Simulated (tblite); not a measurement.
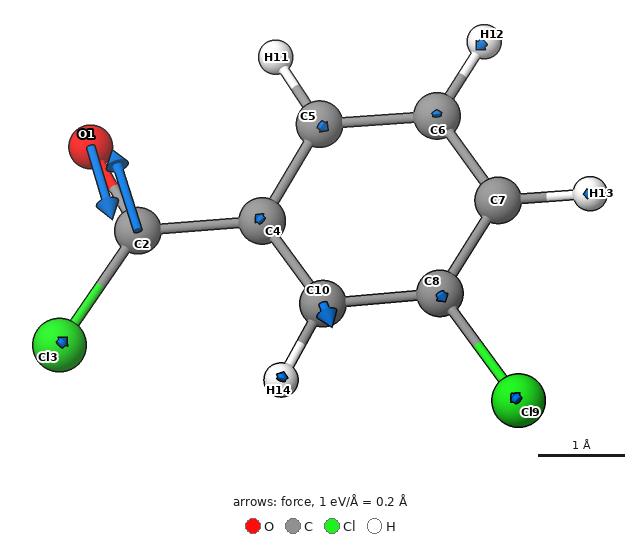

Starting geometry of C7H4Cl2O with the computed forces as blue arrows. A ball-and-stick model, seen at a tilt.

Method: GFN2-xTB geometry optimisation, gas phase in tblite. 

Q: Is this structure relaxed? If not, where do the atoms go?

A: It isn't relaxed: the largest force vector, on C2, is 5.80 eV/Å. The final displacements follow the starting forces only in part (cosine between the two patterns 0.53). The energy falls by 47.9 kJ/mol in 24 geometry steps. Cl3 moves most after the best rigid fit: 0.14 Å. By element the largest moves are Cl 0.14 Å, C 0.11 Å, O 0.10 Å, H 0.03 Å. Among the contacts that change: O1–C2 1.288 → 1.190 Å, C8–Cl9 1.765 → 1.726 Å, C2–Cl3 1.735 → 1.769 Å, C4–C10 1.368 → 1.393 Å. Bond angles that change, for instance: O1–C2–C4 115.0° → 126.6°, Cl3–C2–C4 123.2° → 114.5°, C4–C5–H11 122.1° → 118.8°.
